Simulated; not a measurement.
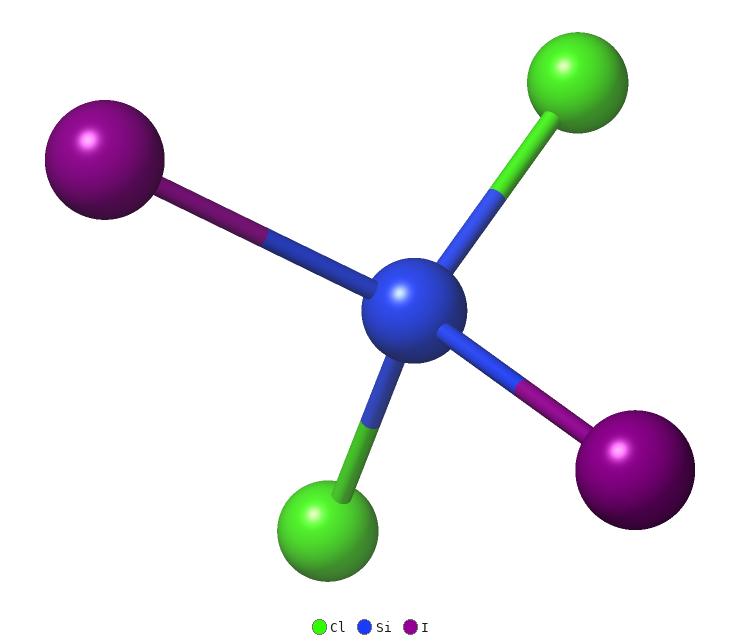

The structure as it stands in the input.

Input file:

```yaml
crystal:
  periodic: [false, false, false]
  atoms:
    - {symbol: Cl, position_ang: [0.097987, -0.430623, 2.024195]}
    - {symbol: Si, position_ang: [0.055903, -0.060824, 0.025926]}
    - {symbol: Cl, position_ang: [1.498538, -1.181395, -0.865556]}
    - {symbol: I, position_ang: [-2.104745, -0.682126, -0.859799]}
    - {symbol: I, position_ang: [0.502217, 2.281368, -0.366266]}
basis:
  gaussian: {orbitals: def2-SVP}
hamiltonian: {xc: {name: PBE}}
md: {timestep: 0.5 fs, n_steps: 50, ensemble: nvt_langevin, temperature: 700, initial_velocities: maxwell_boltzmann, friction: 0.01, seed: 543}
```

Command:

```sh
dft run in.yaml --threads 4 --pin off --events-out ev --progress --plain --max-ram 10444MiB
```

What the program printed (its end):

```
mean field -49103.99038300 eV, -1804.5383626950 hartree, gradient 7.3e-5 eV, S^2 0.000000; 0 other end points of the search recorded, 0 dependent functions left out
the calculation of the forces begins
reference -49103.99041329 eV, -1804.5383638081 hartree; 49, 49 occupied and 57, 57 virtual orbitals, 1218 factors
md step    49: t =    24.50 fs  T =   577.5 K  F+E_penalty+E_count = -49103.99038300 eV  E_kin = 0.373220 eV  (25 SCF iters)
these checks for a lower state are left out or cut short: starts, cluster_reference, orbital_swaps, neighbouring_geometries, increment
1218 factors; their error is unknown
mean field -49103.98920417 eV, -1804.5383193740 hartree, gradient 7.3e-5 eV, S^2 0.000000; 0 other end points of the search recorded, 0 dependent functions left out
the calculation of the forces begins
reference -49103.98923447 eV, -1804.5383204874 hartree; 49, 49 occupied and 57, 57 virtual orbitals, 1218 factors
1218 factors; their error is unknown
mean field -49103.98920417 eV, -1804.5383193740 hartree, gradient 7.3e-5 eV, S^2 0.000000; 1 other end points of the search recorded, 0 dependent functions left out
the calculation of the forces begins
reference -49103.98923447 eV, -1804.5383204874 hartree; 49, 49 occupied and 57, 57 virtual orbitals, 1218 factors
md step    50: t =    25.00 fs  T =   572.9 K  F+E_penalty+E_count = -49103.98920417 eV  E_kin = 0.370264 eV  (26 SCF iters)
Total energy: -49103.98923447 eV, -1804.5383204874 hartree
Atom 0 at     0.212511    -0.367253     2.021286 Å, force    -0.203892    -0.266461    -0.013584 eV/Å
Atom 1 at     0.073105    -0.145350    -0.032383 Å, force     0.675210     0.479397     0.115232 eV/Å
Atom 2 at     1.676495    -1.245836    -0.830395 Å, force    -0.670642     0.234918     0.044756 eV/Å
Atom 3 at    -2.158116    -0.661096    -0.906715 Å, force     0.194163    -0.203377     0.025250 eV/Å
Atom 4 at     0.472308     2.288356    -0.359021 Å, force     0.005162    -0.244477    -0.171654 eV/Å
Dipole moment:    -0.167686    -0.027698    -0.078500 e Å
```

The run converged.

Cost: a run of the calculation behind this (5 atoms in its input) took 61 s (wall time) on 4 threads of Arm Neoverse V1. The host was shared, and the program was a development build.
